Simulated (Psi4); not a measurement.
## Run report: B$_{2}$H$_{6}$ (charge +1), single-point calculation

- system: B$_{2}$H$_{6}$, charge +1, multiplicity 2
- method: SCAN/6-31G*, UKS (Psi4 1.11)

The geometry is that of the parent species in another charge or spin state. The geometry comes from this level: GFN2-xTB.

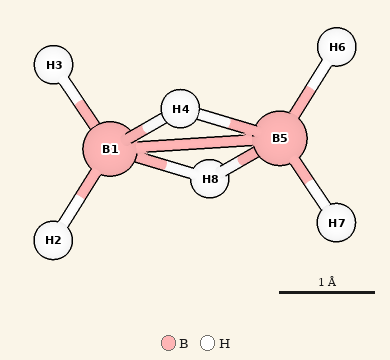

Figure 1. The structure (ball-and-stick view, seen at a tilt; atoms are numbered from 1 in the order of the input). Bond lengths as drawn: B–B 1.81 Å and B–H 1.17 to 1.31 Å.

### Input (run.py)
```python
import psi4

psi4.set_memory(1600000000)
psi4.set_num_threads(1)
psi4.core.set_output_file('psi4.out', False)

geom = psi4.geometry("""
1 2
B      0.512330    -0.651880     0.361590
H      1.348300    -1.184480    -0.267850
H      0.361730    -0.994490     1.474260
H      0.629670     0.651070     0.285640
B     -0.512660     0.652050    -0.361420
H     -1.347930     1.185240     0.267880
H     -0.360500     0.994270    -1.473760
H     -0.630940    -0.651780    -0.286340
symmetry c1
""")

psi4.set_options({
    'reference': 'uks',
    'puream': True,
    'scf_type': 'cd',
    'dft_radial_points': 99,
    'dft_spherical_points': 590,
    'cholesky_tolerance': 0.001,
    'maxiter': 150,
})

E, wfn = psi4.energy("scan/6-31G*", return_wfn=True)
print(f'scan/6-31G* energy: {E:.10f} Eh')
```

Launch command:
```bash
python run.py
```

### The program's output
```
=> Loading Basis Set <=

    Name: 6-31G*
    Role: ORBITAL
    Keyword: BASIS

         ---------------------------------------------------------
                                   SCF
                              UKS Reference
                        1 Threads,   1525 MiB Core
         ---------------------------------------------------------

  ==> Geometry <==

    Molecular point group: c1
    Full point group: C1

    Geometry (in Angstrom), charge = 1, multiplicity = 2:

       Center              X                  Y                   Z               Mass
    ------------   -----------------  -----------------  -----------------  -----------------
         B            0.512447599236    -0.651940581424     0.361529418576    11.009305360000
         H            1.348417599236    -1.184540581424    -0.267910581424     1.007825032230
         H            0.361847599236    -0.994550581424     1.474199418576     1.007825032230
         H            0.629787599236     0.651009418576     0.285579418576     1.007825032230
         B           -0.512542400764     0.651989418576    -0.361480581424    11.009305360000
         H           -1.347812400764     1.185179418576     0.267819418576     1.007825032230
         H           -0.360382400764     0.994209418576    -1.473820581424     1.007825032230
         H           -0.630822400764    -0.651840581424    -0.286400581424     1.007825032230

  Running in c1 symmetry.

  Rotational constants: A =      2.85857  B =      0.58054  C =      0.53870 [cm^-1]
  Rotational constants: A =  85697.69673  B =  17404.25208  C =  16149.95594 [MHz]
  Nuclear repulsion =   31.952011159395475

  Charge       = 1
  Multiplicity = 2
  Electrons    = 15
  Nalpha       = 8
  Nbeta        = 7

  ==> Algorithm <==

  SCF Algorithm Type is CD.
  DIIS enabled.
  MOM disabled.
  Fractional occupation disabled.
  Guess Type is SAD.
  Energy threshold   = 1.00e-06
  Density threshold  = 1.00e-06
  Integral threshold = 1.00e-12

  ==> Primary Basis <==

  Basis Set: 6-31G*
    Blend: 6-31G*
    Number of shells: 24
    Number of basis functions: 40
    Number of Cartesian functions: 42
    Spherical Harmonics?: true
    Max angular momentum: 2

  ==> DFT Potential <==

   => LibXC <=

    Version 7.1.2

   => Composite Functional: SCAN <=

    Deriv               =              1
    GGA                 =           TRUE
    Meta                =           TRUE

    Exchange Hybrid     =          FALSE
    MP2 Hybrid          =          FALSE

   => Exchange Functionals <=

    1.0000   XC_MGGA_X_SCAN

   => Correlation Functionals <=

    1.0000   XC_MGGA_C_SCAN

   => LibXC Density Thresholds  <==

    XC_MGGA_C_SCAN:  1.00E-15
    XC_MGGA_X_SCAN:  1.00E-15

   => Molecular Quadrature <=

    Radial Scheme          =       TREUTLER
    Pruning Scheme         =           NONE
    Nuclear Scheme         =       TREUTLER

    Blocking Scheme        =         OCTREE
    BS radius alpha        =              1
    Pruning alpha          =              1
    Radial Points          =             99
    Spherical Points       =            590
    Total Points           =         440440
    Total Blocks           =           3098
    Max Points             =            256
    Max Functions          =             40
    Weights Tolerance      =       1.00E-15

  ==> Integral Setup <==
```

### Standard output
```
Traceback (most recent call last):
  [frames left out]
RuntimeError:
Fatal Error: Disk algorithm for CD JK not implemented.
```

### What the run reported

| quantity | value |
| --- | --- |
| outcome | refused by the program |
| hardware | 1 thread of Intel Xeon @ 2.50GHz (Skylake/Cascade Lake), 16 GiB of memory available, shared host |

### Diagnosis

The program refused the input: “Fatal Error: Disk algorithm for CD JK not implemented.”

Run time: the Psi4 run behind this (8 atoms in its input) lasted 2 s of wall time on one thread of Intel Xeon Platinum 8259CL (Skylake/Cascade Lake). The machine was shared with other jobs.
